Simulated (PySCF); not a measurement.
# Core-level calculation, with input and output: C3H9As

System: C3H9As.
Method: delta-SCF UKS SCAN, def2-TZVP on the ionised atom, pcseg-1 elsewhere, spin-free X2C (PySCF 2.14.0).

Figures and captions count atoms from 1; the log counts them from 0 in places.

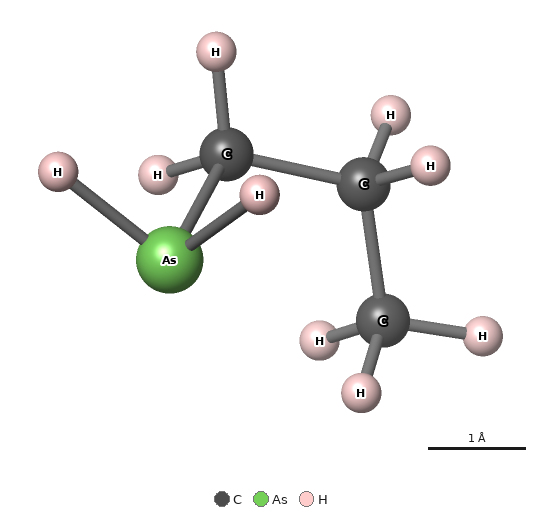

*The structure as given in the input (ball-and-stick view, seen at a tilt).*

Bond lengths as drawn: As–C 1.99 Å, As–H 1.53 Å, C–C 1.52 Å and C–H 1.10 Å.

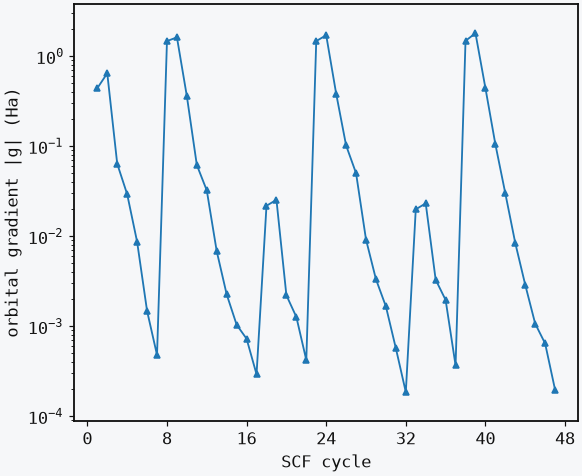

*Convergence of the self-consistent field: orbital gradient |g| against the SCF cycle.*

All cycles printed in the log are drawn one after another.

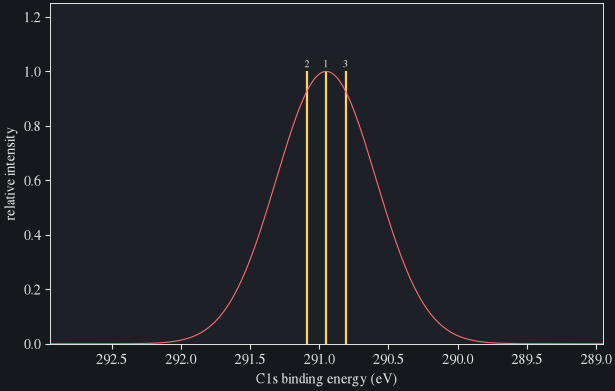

*C1s binding energies by ΔSCF of the atoms computed, labelled by atom number, with a Gaussian envelope of 0.8 eV full width.*

They run from 290.81 eV (atom 3) to 291.09 eV (atom 2).

The input that produced these results follows, with the program's output.

The input:
```
{"job": {"kind": "xps", "basis": "def2-TZVP"}, "charge": 0, "multiplicity": 1}
C     -1.314953    -0.041084    -1.076456
C     -0.633169    -0.473036     0.213393
C      0.860231    -0.747448     0.074294
As     1.905559     0.866362    -0.432213
H     -0.891590     0.897449    -1.468961
H     -2.392996     0.119363    -0.924839
H     -1.198166    -0.804604    -1.862482
H     -0.793742     0.292644     0.993150
H     -1.120705    -1.387711     0.593785
H      1.038815    -1.490697    -0.720963
H      1.268644    -1.164453     1.005774
H      3.253354     0.301143     0.005107
H      1.707201     1.574967     0.906985
```

The first line tells a small driver script what to run in PySCF; the rest is the geometry in Å.

Launch command:
```bash
OMP_NUM_THREADS=1 python <driver script> task.json out
```

The program's output:
```
ground state, core basis on atom 0 (C), 131 functions
  cycle   1  E = -2375.05534537  |g| = 4.41e-01
  cycle   2  E = -2374.99160468  |g| = 6.46e-01
  cycle   3  E = -2375.10931545  |g| = 6.38e-02
  cycle   4  E = -2375.11046804  |g| = 2.93e-02
  cycle   5  E = -2375.11069730  |g| = 8.67e-03
  cycle   6  E = -2375.11071418  |g| = 1.48e-03
  cycle   7  E = -2375.11071349  |g| = 4.80e-04
  E(ground) = -2375.01925478 Eh
hole in C 1s of atom 0
  cycle   1  E = -2363.87728564  |g| = 1.47e+00
  cycle   2  E = -2363.27364976  |g| = 1.62e+00
  cycle   3  E = -2364.36021356  |g| = 3.58e-01
  cycle   4  E = -2364.41745288  |g| = 6.18e-02
  cycle   5  E = -2364.41913938  |g| = 3.23e-02
  cycle   6  E = -2364.41969174  |g| = 6.81e-03
  cycle   7  E = -2364.41971945  |g| = 2.26e-03
  cycle   8  E = -2364.41972596  |g| = 1.04e-03
  cycle   9  E = -2364.41972509  |g| = 7.27e-04
  cycle  10  E = -2364.41972487  |g| = 2.93e-04
  E(ion) = -2364.32694515 Eh   <S^2> = 0.7663   hole on atom = 1.000   binding energy = 290.953 eV
ground state, core basis on atom 1 (C), 131 functions
  cycle   1  E = -2375.11162595  |g| = 2.18e-02
  cycle   2  E = -2375.11157314  |g| = 2.54e-02
  cycle   3  E = -2375.11174083  |g| = 2.21e-03
  cycle   4  E = -2375.11174107  |g| = 1.27e-03
  cycle   5  E = -2375.11174054  |g| = 4.22e-04
  E(ground) = -2375.02020854 Eh
hole in C 1s of atom 1
  cycle   1  E = -2363.86490540  |g| = 1.47e+00
  cycle   2  E = -2363.17576335  |g| = 1.71e+00
  cycle   3  E = -2364.34689341  |g| = 3.84e-01
  cycle   4  E = -2364.40956141  |g| = 1.02e-01
  cycle   5  E = -2364.41444031  |g| = 5.02e-02
  cycle   6  E = -2364.41580577  |g| = 9.20e-03
  cycle   7  E = -2364.41586415  |g| = 3.33e-03
  cycle   8  E = -2364.41587680  |g| = 1.66e-03
  cycle   9  E = -2364.41587972  |g| = 5.70e-04
  cycle  10  E = -2364.41587812  |g| = 1.86e-04
  E(ion) = -2364.32298305 Eh   <S^2> = 0.7682   hole on atom = 1.000   binding energy = 291.086 eV
ground state, core basis on atom 2 (C), 131 functions
  cycle   1  E = -2375.11212767  |g| = 1.99e-02
  cycle   2  E = -2375.11207951  |g| = 2.32e-02
  cycle   3  E = -2375.11221268  |g| = 3.29e-03
  cycle   4  E = -2375.11221757  |g| = 1.96e-03
  cycle   5  E = -2375.11221536  |g| = 3.68e-04
  E(ground) = -2375.02065258 Eh
hole in C 1s of atom 2
  cycle   1  E = -2363.85989269  |g| = 1.48e+00
  cycle   2  E = -2362.96871843  |g| = 1.80e+00
  cycle   3  E = -2364.33012708  |g| = 4.42e-01
  cycle   4  E = -2364.41965999  |g| = 1.05e-01
  cycle   5  E = -2364.42606869  |g| = 2.99e-02
  cycle   6  E = -2364.42657435  |g| = 8.40e-03
  cycle   7  E = -2364.42661552  |g| = 2.89e-03
  cycle   8  E = -2364.42662458  |g| = 1.07e-03
  cycle   9  E = -2364.42662308  |g| = 6.44e-04
  cycle  10  E = -2364.42662349  |g| = 1.97e-04
  E(ion) = -2364.33361141 Eh   <S^2> = 0.7708   hole on atom = 1.000   binding energy = 290.809 eV
```

Key numbers:

- outcome: converged
- hardware: 1 CPU thread, shared host
- wall time: 14 s
- peak memory: 0.47 GiB

Hardware: one thread of Arm Neoverse V2. The machine was shared with other jobs.
